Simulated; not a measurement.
# Is the response still linear at 0.35 V/Å? 1T-SnS2 under Al2SSe, AA

The dipole of a slab grows in proportion to a weak field along its normal. Does the weak-field slope carry to a strong field?

How it was computed: unnamed code, plane waves with PAW datasets (the program's set soft_2), PBE-D3(BJ); atoms held at their relaxed places, 18 Å of vacuum, dipole correction, cell area 11.53 Å², 18×18 k-points, smearing 0.05 eV. Without field the slab has a gap of 0.79 eV.

```
  run  field (V/Å)  dipole (e·Å)
run 1        −0.10      −0.07564
run 2         0.00      −0.00242
run 3         0.10       0.07121
run 4         0.35             ?
```

Q: Estimate the withheld value from the rows shown.

A least-squares line through the 3 rows shown has slope 0.734250 and intercept −0.002283; no row lies more than 0.00014 e·Å off it. A perfect conductor with that slope would be 180.95 × 0.73425 / 11.53 = 11.52 Å thick. At 0.35 it gives 0.734250 × 0.35 + (−0.002283) = 0.25470 e·Å, beyond the rows fitted. Rounding and scatter of the rows alone allow about ±0.00048 e·Å there.

The run itself gives 0.26203 e·Å: a miss of +0.00733 e·Å. That is 2.9 % of the induced dipole, a small departure from the straight line; meanwhile the gap has gone from 0.79 eV to 0.32 eV.

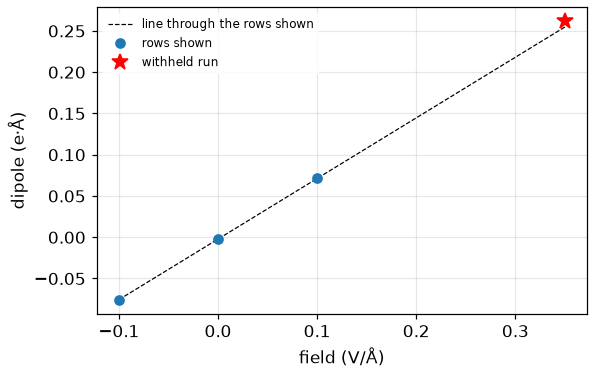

The fit and the withheld run.

Caveats: Ions are held, so this is the electronic response. Of the series that stay linear within 1 %, this collection keeps about one in seven, and it keeps all that bend.

Measured cost of this study's runs, whether or not they are used above (PBE-D3(BJ), Al2SnSeS3, 7 atoms, cutoff 420 eV), all on 4 threads of Arm Neoverse V1, shared host:

| run | k-mesh | runs | wall time |
| --- | --- | --- | --- |
| cell relaxation | 12×12×1 | 1 | 2.9 min |
| SCF, bands and DOS | 18×18×1 | 2 | 44 to 45 s each |
| SCF and bands | 18×18×1 | 4 | 24 to 25 s each |

[Logs are printed without paths, hosts, clocks, repeated set-up lines and the standing remarks that a program may print on its own settings, such as how far it seeks lower states.]
